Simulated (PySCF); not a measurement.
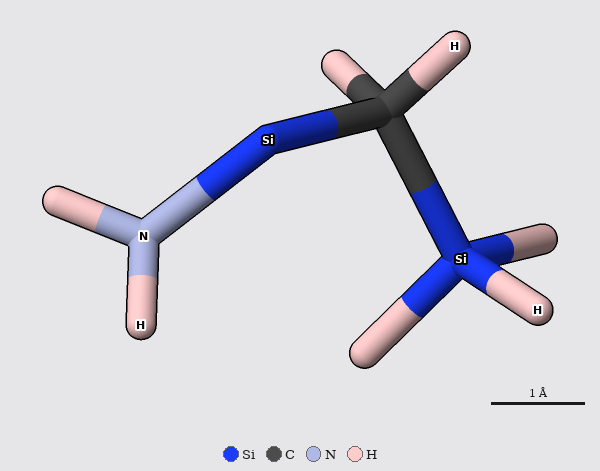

Figure 1. The input geometry (stick view, seen at a tilt). Bond lengths as drawn: C–H 1.10 Å, C–Si 1.88 to 1.91 Å, H–N 1.01 Å, H–Si 1.49 to 1.50 Å and N–Si 1.73 Å.

## EPR calculation, with input and output: CH$_{7}$NSi$_{2}$

The run: EPR calculation of CH$_{7}$NSi$_{2}$, multiplicity 3. Method and program: UKS B3LYP, IGLO-III on C N Si, pcH-1 on H, non-relativistic, mean-field spin-orbit, GIAO (PySCF 2.14.0).

## The input
```
{"job": {"kind": "epr"}, "charge": 0, "multiplicity": 3}
Si     1.148989    -1.057966     0.445655
C     -0.639741    -0.977813    -0.212348
Si    -1.469420     0.649019     0.250104
N      2.251048     0.142848    -0.148128
H     -1.198730    -1.818460     0.230758
H     -0.630770    -1.122125    -1.306339
H     -1.627219     0.732004     1.734274
H     -0.636555     1.802815    -0.207629
H     -2.824898     0.774738    -0.379805
H      2.531608     0.931210     0.426321
H      2.972597    -0.093739    -0.821613
```

The first line tells a small driver script what to run in PySCF; the rest is the geometry in Å.

Hardware: 1 CPU thread, shared host.

Command:
```bash
OMP_NUM_THREADS=1 python <driver script> task.json out
```

## What the program printed
```
UKS, coarse grid
  cycle   1  E = -676.02496771  |g| = 3.84e-01
  cycle   2  E = -675.92991816  |g| = 5.80e-01
  cycle   3  E = -676.08608667  |g| = 7.98e-02
  cycle   4  E = -676.08834188  |g| = 4.03e-02
  cycle   5  E = -676.08915814  |g| = 8.89e-03
  cycle   6  E = -676.08920773  |g| = 2.48e-03
  cycle   7  E = -676.08921332  |g| = 9.32e-04
UKS, final grid
  cycle   1  E = -676.08920895  |g| = 1.02e-03
  cycle   2  E = -676.08920839  |g| = 1.65e-03
  cycle   3  E = -676.08920953  |g| = 1.83e-04
  cycle   4  E = -676.08920956  |g| = 8.76e-05
  cycle   5  E = -676.08920957  |g| = 4.59e-05
  cycle   6  E = -676.08920957  |g| = 1.02e-05
E = -676.08920957 Eh   <S^2> = 2.0029 (exact 2.0000)
g shifts (ppm)      1          2          3
  rmc          -147       -147       -147
  gc             34         24         27
  oz_so       -1512        320        587
  total       -1624        198        467
hyperfine (MHz)  atom isotope    a_iso     a_fc   dipolar eigenvalues
    0  29Si    -458.88    -460.20    -77.58      1.01     76.57
    1   13C      59.09      59.09     -9.11     -6.79     15.90
    2  29Si     -31.45     -31.48     -4.22      1.76      2.47
    3   14N       8.11       8.11     -4.75     -4.21      8.95
    4    1H      -5.74      -5.74     -5.39     -2.73      8.12
    5    1H      29.55      29.55     -5.99     -0.74      6.73
    6    1H      -0.90      -0.90     -2.01     -0.88      2.90
    7    1H      -0.99      -0.99     -1.67     -0.97      2.63
    8    1H      17.10      17.10     -1.15     -0.62      1.77
    9    1H      21.14      21.13     -6.64     -2.84      9.49
   10    1H      20.26      20.25     -6.68     -2.82      9.50
zero-field splitting (cm-1)  D = -1.1560  E = -0.0400  (spin-spin -0.1405, spin-orbit -1.2779)
```

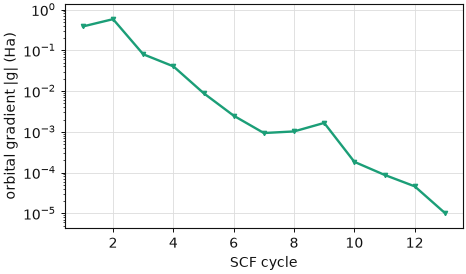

Figure 2. Convergence of the self-consistent field: orbital gradient |g| against the SCF cycle. All cycles printed in the log are drawn one after another.

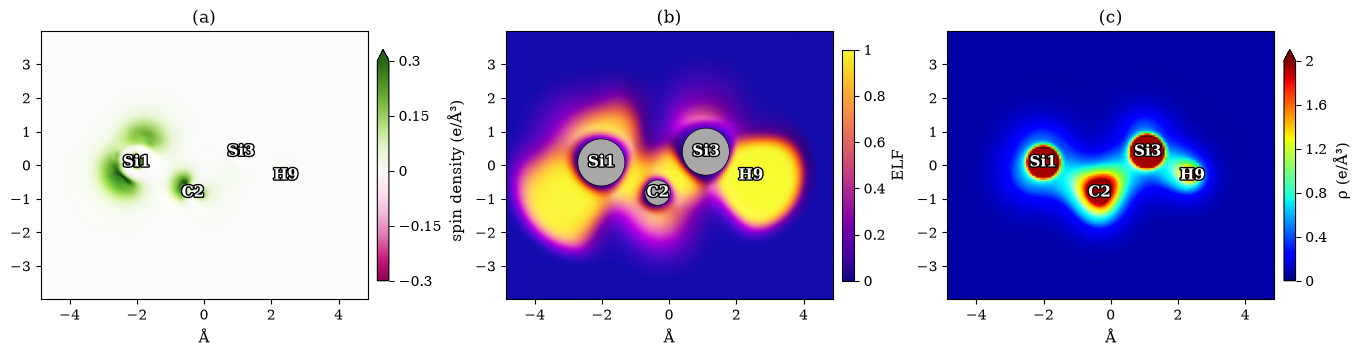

Figure 3. (a) spin density; (b) ELF; (c) total electron density on the plane of atoms C2, Si3 and H9. Grey discs, where drawn, cover atomic cores. Atoms in the plane: Si, C and H. Si–H (1.50 Å): ρ at the midpoint is about 0.78 e/Å³; the ELF climbs to about 1 towards the hydrogen, as it does in any bond to H. The unpaired spin (2 electrons) lies mostly on Si1 (about 1.4), N4 (about 0.2) and C2 (about 0.2), in electrons by Hirshfeld's partition.

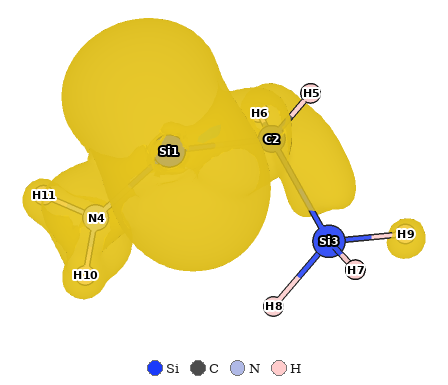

Figure 4. Isosurfaces of the spin density at +0.015 (yellow) and −0.015 e/Å³ (cyan), seen face on. The unpaired spin (2 electrons) lies mostly on Si1 (about 1.4), N4 (about 0.2) and C2 (about 0.2), in electrons by Hirshfeld's partition.

## Results in brief

```tsv
quantity	value
outcome	converged
total energy	−676.089210 hartree
⟨S²⟩	2.003
isotropic g	2.0020
wall time	46 s
peak memory	0.77 GiB
```

Hardware used: one thread of Arm Neoverse V1. The machine was shared with other jobs.
